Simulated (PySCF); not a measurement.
## Spin–spin coupling calculation of C₄H₅F₂S (charge −1)

C₄H₅F₂S, charge −1, computed with B97-2/3-21G indirect spin-spin coupling, non-relativistic, gas phase (PySCF 2.14.0).

The geometry comes from this level: GFN2-xTB. It belongs to a series of runs on one base structure; here: B97-2/3-21G; grid level 1; aux def2-universal-jkfit. Figures and captions count atoms from 1; the log counts them from 0 in places.

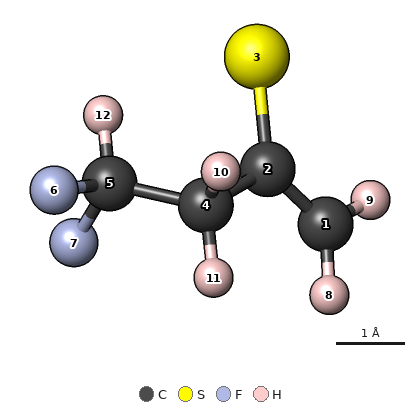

The input geometry (ball-and-stick view, seen at a tilt; atoms are numbered from 1 in the order of the input). Bond lengths as drawn: C–C 1.34 to 1.52 Å, C–F 1.36 to 1.38 Å, C–H 1.08 to 1.10 Å and C–S 1.71 Å.

### Input
```
{"job": {"kind": "j", "xc": "B97-2", "basis": "3-21G", "scf": {"aux": "def2-universal-jkfit"}, "grid": 1}, "charge": -1, "multiplicity": 1}
C      1.902710    -0.558881     0.387681
C      0.957452     0.199022    -0.185029
S      1.131867     1.037215    -1.669091
C     -0.388703     0.380456     0.496251
C     -1.499353    -0.008987    -0.449572
F     -2.716285     0.493701    -0.052116
F     -1.697239    -1.357539    -0.486203
H      1.735102    -1.067018     1.327610
H      2.865843    -0.691353    -0.074207
H     -0.532046     1.438362     0.736823
H     -0.458799    -0.211541     1.413205
H     -1.299350     0.345878    -1.471380
```

The first line tells a small driver script what to run in PySCF; the rest is the geometry in Å.

Launch command:
```bash
OMP_NUM_THREADS=1 python <driver script> task.json out
```

### Output
```
final grid: 50000 points
cycle   1  E = -749.2010588723  dE =  4.671e-01  |g| = 7.936e-01  |ddm| = 3.578e+00
cycle   2  E = -749.1397300941  dE =  6.133e-02  |g| = 1.028e+00  |ddm| = 1.985e+00
cycle   3  E = -749.3374170835  dE = -1.977e-01  |g| = 9.853e-02  |ddm| = 1.106e+00
cycle   4  E = -749.3398269312  dE = -2.410e-03  |g| = 2.803e-02  |ddm| = 1.775e-01
cycle   5  E = -749.3399765870  dE = -1.497e-04  |g| = 1.416e-02  |ddm| = 5.153e-02
cycle   6  E = -749.3400257581  dE = -4.917e-05  |g| = 2.365e-03  |ddm| = 1.623e-02
cycle   7  E = -749.3400270734  dE = -1.315e-06  |g| = 8.174e-04  |ddm| = 3.772e-03
cycle   8  E = -749.3400272678  dE = -1.944e-07  |g| = 2.574e-04  |ddm| = 1.702e-03
cycle   9  E = -749.3400272869  dE = -1.908e-08  |g| = 3.633e-05  |ddm| = 4.395e-04
cycle  10  E = -749.3400272872  dE = -2.860e-10  |g| = 1.266e-05  |ddm| = 6.618e-05
converged SCF energy = -749.3400272872

Indirect spin-spin couplings (Hz)
  i      j    bonds     total        FC       PSO       DSO        SD
  0 C    1 C    1     60.176    65.587    -5.659     0.247         -
  0 C    2 S    2      1.162     2.072    -0.899    -0.012         -
  0 C    3 C    2      2.775     2.946    -0.178     0.007         -
  0 C    4 C    3      1.384     1.368     0.035    -0.019         -
  0 C    5 F    4      0.522     0.547     0.307    -0.247    -0.085
  0 C    6 F    4      0.417     0.289     0.175    -0.021    -0.025
  0 C    7 H    1    101.703    99.721     1.107     0.875         -
  0 C    8 H    1    111.300   109.564     0.885     0.851         -
  0 C    9 H    3      3.947     4.173     0.059    -0.285         -
  0 C   10 H    3      2.530     2.592    -0.214     0.152         -
  0 C   11 H    4     -0.410    -0.316     0.119    -0.213         -
  1 C    2 S    1    -14.994   -11.573    -3.474     0.054         -
  1 C    3 C    1     29.563    29.892    -0.645     0.317         -
  1 C    4 C    2     -0.620    -0.658    -0.086     0.124         -
  1 C    5 F    3      8.062     8.169    -0.288    -0.175     0.356
  1 C    6 F    3     -0.370    -1.004     0.484     0.134     0.017
  1 C    7 H    2     -3.234    -1.679    -1.292    -0.263         -
  1 C    8 H    2     -3.782    -2.316    -1.216    -0.251         -
  1 C    9 H    2     -6.157    -6.390     0.057     0.176         -
  1 C   10 H    2     -2.735    -2.677    -0.162     0.104         -
  1 C   11 H    3      2.253     2.004    -0.126     0.374         -
  2 S    3 C    2      0.686     1.046    -0.365     0.004         -
  2 S    4 C    3      2.030     2.145    -0.133     0.018         -
  2 S    5 F    4      0.792     0.601     0.508    -0.040    -0.278
  2 S    6 F    4      0.368     0.501     0.008    -0.024    -0.117
  2 S    7 H    3      0.571     1.192    -0.492    -0.128         -
  2 S    8 H    3     -0.045     0.493    -0.533    -0.004         -
  2 S    9 H    3      0.206     0.171     0.026     0.009         -
  2 S   10 H    3      0.445     0.713    -0.153    -0.115         -
  2 S   11 H    4     -0.646    -0.692    -0.090     0.135         -
  3 C    4 C    1     39.550    40.231    -1.032     0.351         -
  3 C    5 F    2     16.519    17.516    -1.999     0.089     0.913
  3 C    6 F    2     18.005    18.739    -1.634     0.103     0.797
  3 C    7 H    3      4.029     3.970    -0.095     0.154         -
  3 C    8 H    3      7.071     7.352     0.115    -0.396         -
  3 C    9 H    1    100.648    98.421     1.015     1.211         -
  3 C   10 H    1     94.008    91.718     1.062     1.228         -
  3 C   11 H    2      3.713     3.595     0.012     0.106         -
  4 C    5 F    1   -251.599  -262.341    -0.772     1.301    10.213
  4 C    6 F    1   -262.586  -267.794    -5.178     1.335     9.051
  4 C    7 H    4     -0.154    -0.162     0.067    -0.059         -
  4 C    9 H    2     -3.029    -3.240    -0.054     0.266         -
  4 C   10 H    2     -4.959    -5.044    -0.107     0.193         -
  4 C   11 H    1    133.275   131.910    -0.279     1.644         -
  5 F    6 F    2    244.164    62.998   106.854     0.040    74.272
  5 F    7 H    5      0.469     0.550     0.674    -0.691    -0.064
  5 F    8 H    5      1.763     2.195     0.676    -1.074    -0.034
  5 F    9 H    3      3.875     2.524     1.262     0.616    -0.527
  5 F   10 H    3      0.047    -0.205     0.687    -0.200    -0.236
  5 F   11 H    2     45.125    47.238     1.302    -0.248    -3.166
  6 F    8 H    5     -0.324    -0.186     0.504    -0.625    -0.017
  6 F    9 H    3     16.400    17.952     0.256    -1.723    -0.085
  6 F   10 H    3      8.164     7.967     0.117     0.557    -0.478
  6 F   11 H    2     42.996    45.003     1.253    -0.210    -3.049
  7 H    8 H    2     -1.348     0.025     1.630    -3.002         -
  7 H    9 H    4     -1.901    -1.416     0.333    -0.818         -
  7 H   10 H    4      1.006    -0.184    -0.866     2.056         -
  7 H   11 H    5     -0.530     0.099     0.417    -1.046         -
  8 H    9 H    4     -2.420    -1.454     0.570    -1.536         -
  8 H   10 H    4     -0.714     0.219     0.485    -1.418         -
  8 H   11 H    5     -0.544     0.050     0.325    -0.920         -
  9 H   10 H    2    -10.654   -10.205     0.981    -1.430         -
  9 H   11 H    3      0.493     0.364     0.290    -0.161         -
 10 H   11 H    3      4.679     6.052     1.017    -2.390         -
```

### Key numbers

- outcome: converged
- total energy: −749.340027 hartree
- HOMO: 0.32 eV
- LUMO: 5.84 eV
- hardware: 1 CPU thread, shared host
- wall time: 7.1 s
- peak memory: 0.57 GiB

### Notes

Settings chosen away from the usual ones: B97-2/3-21G; grid level 1; aux def2-universal-jkfit. The highest filled orbital lies above zero: either the extra electron isn't bound at this level, or the self-interaction error of the functional lifts the level.

Hardware: one thread of Arm Neoverse V2. The machine was shared with other jobs.
